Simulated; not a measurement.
# A failed many-body run on Te2Pd (1T monolayer)

Aim: the G0W0 gap of Te2Pd (1T monolayer). The first input has a fault.

Method: G0W0 on PBEsol, plane waves, PAW.

## 1. The structure

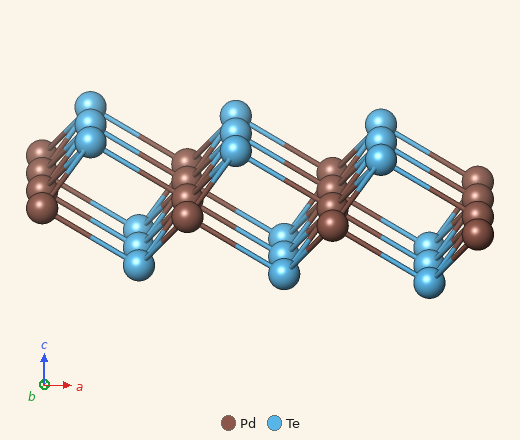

The cell as given, nearly edge on (palladium brown, tellurium blue). 3×3×1 cells are drawn. Some periodic images of atoms are drawn too.

The cell holds 3 atoms: 1 Pd and 2 Te. Its edges and angles: a = 3.971 Å, b = 3.971 Å, c = 28.600 Å, α = 90.0°, β = 90.0°, γ = 120.0°. Vacuum lies along c.

The structure was relaxed with PBEsol. The runs that relaxed it are not among those shown. Spin-orbit coupling is left out unless a step names it. The default PAW set here is soft_2. Its files were made with PBE. The Coulomb interaction is cut off across the vacuum.

## 2. First try

File input.yaml:

```yaml
crystal:
  lattice:
    - [3.9710432562, 0.0, 0.0]
    - [-1.9855216281, 3.4390243394, 0.0]
    - [0.0, 0.0, 28.6]
  atoms:
    - { symbol: Pd, position: [0.0, 0.0, 0.5] }
    - { symbol: Te, position: [0.3333333333, 0.6666666667, 0.5475690904] }
    - { symbol: Te, position: [0.6666666667, 0.3333333333, 0.4524309096] }
  periodic: [true, true, false]
kpoints:
  mp_grid: { grid: [1, 1, 1] }
hamiltonian:
  xc: pbesol
scf:
  occupations: { method: fixed }
gw:
  n_empty_bands: 412
  ecut_chi: 60
  qp_bands: [v2, c2]
  qp_kpoints: band_edges
  screening: { model: contour_deformation }
```

Launch:

```
$ dft run input.yaml --threads 4 --pin off --max-ram 13824MiB --backend cpu --events-out ev --progress --plain --runs-dir out
```

Numbers of over 12 decimals in the logs are rounded to 6 here.

Output:

```text
Engine: dft, aarch64-unknown-linux-gnu
Pseudopotentials: kind: paw
Pseudopotential: Pd, paw, valence charge 18, recommended cutoff 420 eV (normal), Pd.paw
Pseudopotential: Te, paw, valence charge 16, recommended cutoff 420 eV (normal), Te.paw
Functional definition: PBEsol
  exchange = pbesol_x
  correlation = pbesol_c
Crystal: 3 atoms, lattice volume = 390.576 Å³
Basis set: ecut = 420 eV, 7715 PW (Γ)
Bands: 30, of which v1, the nominal top of the filled ones, is band 25 counted from 1 (24 counted from 0)
Symmetry: 12 space group operations
Space group: P-3m1 (ITA 164), of the structure as read, at distance tolerance 7.3e-5 Å
k-points: 1
Non-local potential: Pd, projectors of the file, l = 0: 2, l = 1: 2, l = 2: 2, l = 3: 1
Non-local potential: Te, projectors of the file, l = 0: 2, l = 1: 2, l = 2: 2, l = 3: 2
PAW form: soft (Blöchl's): semilocal exchange-correlation on the pseudo side does not see the compensation charge
PAW frozen core: Pd, regenerated for the run's functional, and the local potential with it (the file was generated under x = pbe(κ = 0.804, μ = 0.219515), c = pbe(β = 0.066725))
PAW frozen core: Te, regenerated for the run's functional, and the local potential with it (the file was generated under x = pbe(κ = 0.804, μ = 0.219515), c = pbe(β = 0.066725))
PAW one-centre angular grid: Pd, 590 points (default); XC on 64 Gauss nodes
PAW one-centre angular grid: Te, 590 points (default); XC on 64 Gauss nodes
Initial density: superposition of atomic densities (neutral atoms: chi_scale 0, normalization atom), corrected by the library's trained network
Initial wavefunctions: pseudopotential atomic-orbital guess
Functional: x = pbesol(κ = 0.804, μ = 0.123457), c = pbesol(β = 0.046)
SCF iter   1: F=—  HF=-20702.318606 eV  |F-HF|=—  |Δ(HF+E_count)|=         —  Δρ=2.10e-2  dr2=2.50e0  ethr=1.77e-3  ⟨swp⟩=8.0  Hψ=155  notcnv=0  defer=3
preconditioner: auto → Resta (q_TF=auto, 1.937 Å⁻¹)  ε∞=2.3  [insulator: Δε(μ)=1.817 eV  Ē_g=7.634 eV  n_scr=46 (ndim 8)  ℏωp=8.8 eV  f_vac=0.765  ε∞_Penn≈2.3  vacuum switching on, ρ_ref=4.2e-3 e/Å³]
SCF iter   2: F=—  HF=-20701.995899 eV  |F-HF|=—  |Δ(HF+E_count)|=   3.23e-1  Δρ=1.56e-2  dr2=1.16e0  ethr=1.77e-3  ⟨swp⟩=4.0  Hψ=72  notcnv=0  defer=3
SCF iter   3: F=—  HF=-20701.795107 eV  |F-HF|=—  |Δ(HF+E_count)|=   2.01e-1  Δρ=6.22e-3  dr2=2.15e-1  ethr=1.77e-3  ⟨swp⟩=4.0  Hψ=63  notcnv=0  defer=3
SCF iter   4: F=—  HF=-20701.768783 eV  |F-HF|=—  |Δ(HF+E_count)|=   2.63e-2  Δρ=1.87e-3  dr2=2.28e-2  ethr=4.29e-4  ⟨swp⟩=3.0  Hψ=45  notcnv=0  defer=3
SCF iter   5: F=—  HF=-20701.770332 eV  |F-HF|=—  |Δ(HF+E_count)|=   1.55e-3  Δρ=5.73e-4  dr2=2.39e-3  ethr=4.56e-5  ⟨swp⟩=3.0  Hψ=56  notcnv=0  defer=3
SCF iter   6: F=—  HF=-20701.770635 eV  |F-HF|=—  |Δ(HF+E_count)|=   3.03e-4  Δρ=9.71e-5  dr2=5.40e-5  ethr=4.78e-6  ⟨swp⟩=3.0  Hψ=56  notcnv=0  defer=3
SCF iter   7: F=—  HF=-20701.770668 eV  |F-HF|=—  |Δ(HF+E_count)|=   3.33e-5  Δρ=2.75e-5  dr2=4.97e-6  ethr=1.08e-7  ⟨swp⟩=5.0  Hψ=86  notcnv=0  defer=3
SCF iter   8: F=—  HF=-20701.770671 eV  |F-HF|=—  |Δ(HF+E_count)|=   3.28e-6  Δρ=1.06e-5  dr2=8.96e-7  ethr=9.94e-9  ⟨swp⟩=3.0  Hψ=55  notcnv=0  defer=3
SCF iter   9: F=-20701.770672 eV  HF=-20701.770672 eV  |F-HF|=1.97e-8  |Δ(HF+E_count)|=   4.69e-7  Δρ=4.07e-6  dr2=8.01e-8  ethr=2.00e-10  ⟨swp⟩=23.0  Hψ=301  notcnv=0
SCF 1 converged in 9 iterations: F = -20701.770672 eV  dr2 = 8.01e-8
[...]
NSCF: frozen V_eff on 1 k-points
G₀W₀ screening: q 1/1
G₀W₀ self-energy: k 1/1
NSCF: frozen V_eff on 1 k-points
NSCF: frozen V_eff on 1 k-points
[...]
SCF converged after 9 iterations
Free energy (F): -20701.770672 eV
Harris-Foulkes:  -20701.770672 eV  (|F-HF|=1.97e-8)
Internal energy: -20701.770672 eV  (E = F + TS)
E sigma→0 (E₀):  -20701.770672 eV
Fermi energy:    -6.177854 eV
--- Per-component energies (eV) ---
  E_band       = -1624.827354
  E_kinetic    = 888.678851
  E_local      = -100344.756946  (includes V_loc(G=0)·N_el)
  E_nonlocal   = -395.716537
  E_hartree    = 49870.932964
  E_xc         = -415.303896
  E_vxc        = -420.715785  (∫ρ·V_xc dr)
  E_paw        = -12856.821483  (= ΣΔE_a)
  E_vpaw       = -1094.222269  (= ΣTr[D̂ρ^β])
  E_aug_tail   = -0.000178  (compensation charges beyond the density's cutoff)
  E_ewald      = 42550.164399
  E_core_change = 1.052154  (= ΣΔE_core)
  E_smearing   = -0.000000  (= −TS)
  E_closure    = 0.000000  (closes the sum)
  Σ components = -20701.770672   (vs F -20701.770672, Δ=0.00e0)
--- Band table (eV) ---
  k-point 0: bands = [... 21 lower, -8.3972, -6.5382, -6.1779, -6.1779, -4.6161, -4.6161, -2.0874, -1.4391, ... 1 higher]
--- G₀W₀: contour deformation, 7 samples at zero and on the imaginary axis and 0 off it, 1 q-point, 412 empty bands' worth ---
  eigenvalues of the whole cell's RPA ε∞ on this k-mesh (on a slab, of 1 + 4πα/V) = 1.1953, 8.3892, 8.3892; static W/v taken at q = 0 is 0.243302
  gw.qp_kpoints: band_edges: 1 of 1 stored k-point solved, in 1 pass; an edge of the gap read off the rows below is read off those points alone
    ik  band        ε_KS         Σx   Σc(E_QP)       V_xc       Z   E_QP_lin       E_QP  E_QP is
     0    24     -6.1779   -14.2024     1.2629   -15.2348  0.6765    -3.9422    -3.8825  root
     0    25     -6.1779   -14.2024     1.2629   -15.2348  0.6765    -3.9422    -3.8825  root
     0    26     -4.6161   -17.1853    -3.3159   -19.2603  0.6759    -5.8295    -5.8570  root
     0    27     -4.6161   -17.1853    -3.3159   -19.2603  0.6759    -5.8295    -5.8570  root
```

Elapsed: 11 s, on 4 threads of Arm Neoverse V1, shared host; peak memory 0.89 GiB; 37 s of CPU time.

Reading the cycles: dr2 is the Hartree energy of the density residual (eV), the measure of convergence; HF is the Harris–Foulkes estimate of the energy, which meets the free energy F at convergence.

**Diagnosis.**

The run ended normally, though the input holds a fault or crude settings.

The fault: one k-point. One point can't sample the density or the screening of a small cell, and the band edges may lie elsewhere in the zone.

It printed a gap of -1.97 eV, which is an artefact of the settings.

## 3. A better input

G0W0 replaces the xc potential by the self-energy, built once from these orbitals. Only a window of levels is corrected, while the sums run over the empty bands that the input names.

Changes to input.yaml since step 2:

```diff
@@ -11,3 +11,3 @@
 kpoints:
-  mp_grid: { grid: [1, 1, 1] }
+  mp_grid: { grid: [6, 6, 1] }
 hamiltonian:
@@ -16,5 +16,6 @@
   occupations: { method: fixed }
+  convergence: { dr2_threshold: 1.0e-10 }
 gw:
-  n_empty_bands: 412
-  ecut_chi: 60
+  n_empty_bands: 519
+  ecut_chi: 70.0
   qp_bands: [v2, c2]
```

Output:

```text
[...]
Crystal: 3 atoms, lattice volume = 390.576 Å³
Basis set: ecut = 420 eV, 7715 PW (Γ)
Bands: 30, of which v1, the nominal top of the filled ones, is band 25 counted from 1 (24 counted from 0)
[... 1 set-up line as in the run before ...]
[...]
k-points: 7 of 36
[...]
SCF iter   1: F=—  HF=-20710.303671 eV  |F-HF|=—  |Δ(HF+E_count)|=         —  Δρ=4.23e-3  dr2=8.88e-2  ethr=1.77e-3  ⟨swp⟩=6.4  Hψ=1044  notcnv=0  defer=21
[...]
SCF iter  10: F=-20710.284094 eV  HF=-20710.284094 eV  |F-HF|=3.27e-11  |Δ(HF+E_count)|=  4.73e-11  Δρ=5.68e-8  dr2=9.68e-12  ethr=1.00e-12  ⟨swp⟩=21.7  Hψ=1243  notcnv=0
SCF 1 converged in 10 iterations: F = -20710.284094 eV  dr2 = 9.68e-12
[...]
NSCF: frozen V_eff on 7 k-points
G₀W₀ screening: q 1/7
[... further progress lines ...]
SCF converged after 10 iterations
Free energy (F): -20710.284094 eV
[...]
0    25     -4.6345   -15.8407     0.5720   -15.2066  0.6557    -4.6969    -4.6966  root
     0    26     -2.8767   -16.6884    -2.7205   -19.7898  0.6479    -2.4861    -2.4959  root
     0    27     -2.8767   -16.6884    -2.7205   -19.7898  0.6479    -2.4861    -2.4959  root
     1    24     -5.0750   -17.5485     1.1668   -16.3263  0.6628    -5.1268    -5.1304  root
     1    25     -4.9637   -14.1993     0.7232   -13.3419  0.6412    -5.0997    -5.0980  root
     1    26     -4.1626   -15.7178    -2.1903   -18.2491  0.6563    -3.8096    -3.8216  root
     1    27     -3.0581   -15.3563    -2.9462   -18.6411  0.6276    -2.7111    -2.7194  root
[...]
4    27     -3.7536   -14.6702    -2.6517   -17.6341  0.6349    -3.4303    -3.4413  root ?
[...]
6    24     -6.7510   -24.4463     3.5418   -20.8976  0.6139    -6.7580    -6.7580  root
     6    25     -6.7510   -24.4463     3.5418   -20.8976  0.6139    -6.7580    -6.7580  root
     6    26     -4.0550   -14.2012    -2.7128   -17.2230  0.6413    -3.7342    -3.7459  root
     6    27     -4.0550   -14.2012    -2.7128   -17.2230  0.6413    -3.7342    -3.7459  root
[key lines of the parts left out:]
Fermi energy:    -4.634485 eV
```

It took 3.7 min on 4 threads; peak memory 3.6 GiB; 14 min of CPU time.

This step gave:

```yaml
bands_summed: 544
plane_waves_in_the_screening_matrix: 537
q_points_in_the_mesh: 36
g0w0_gap_on_the_mesh: 0.8750 eV
k_of_the_valence_top: 0, 0, 0
k_of_the_conduction_bottom: 0, 0.1667, 0
starting_gap_on_the_mesh: 0.4718 eV
z_at_the_valence_top: 0.6557
z_at_the_conduction_bottom: 0.6563
least_direct_g0w0_gap_on_the_computed_points: 1.276 eV
```

The gap on the mesh goes from 0.47 eV to 0.87 eV, a correction of +0.40 eV. Between the two edge states, bare exchange in place of the xc potential would open the gap by 3.17 eV, and correlation takes back 2.76 eV.

## 4. What came out

```yaml
first_try: converged after 11 s
better_run: G0W0 gap on the mesh 0.87 eV (6×6×1 mesh, 519 empty bands, screening to 70 eV)
```

In words: The second run differs in: mesh, empty bands and screening cutoff (eV). Bands and cutoff are finite, so the gap is not at the basis limit. The miss can reach some tenths of an eV and take either sign; the mesh is an error of its own. The mesh in the plane is coarse for a sheet; gap and any exciton binding can still move on denser ones. The runs have no spin polarisation. For a closed low-spin shell that is the natural state; where a d or f shell is open it is a constraint, and the gap is then not the crystal's own. With d states at the gap, one-shot GW leans hard on its start. The many-body steps are scalar-relativistic: spin-orbit coupling is not in them.

[Paths, hosts, dates, memory and timing lines, banners, echoed tables and standing remarks are left out of the program output.]

[Logs are printed without paths, hosts, clocks, repeated set-up lines and the standing remarks that a program may print on its own settings, such as how far it seeks lower states.]

[Runs of the session that timed out or met a known fault of the program may be left out.]

[Cells called generated may have been cut or substituted from an entry of the Crystallography Open Database or the Materials Project.]

[Hosts, paths, dates, database ids (printed as entryN), source tags and the programs' standing remarks are cut or masked in the printed files.]
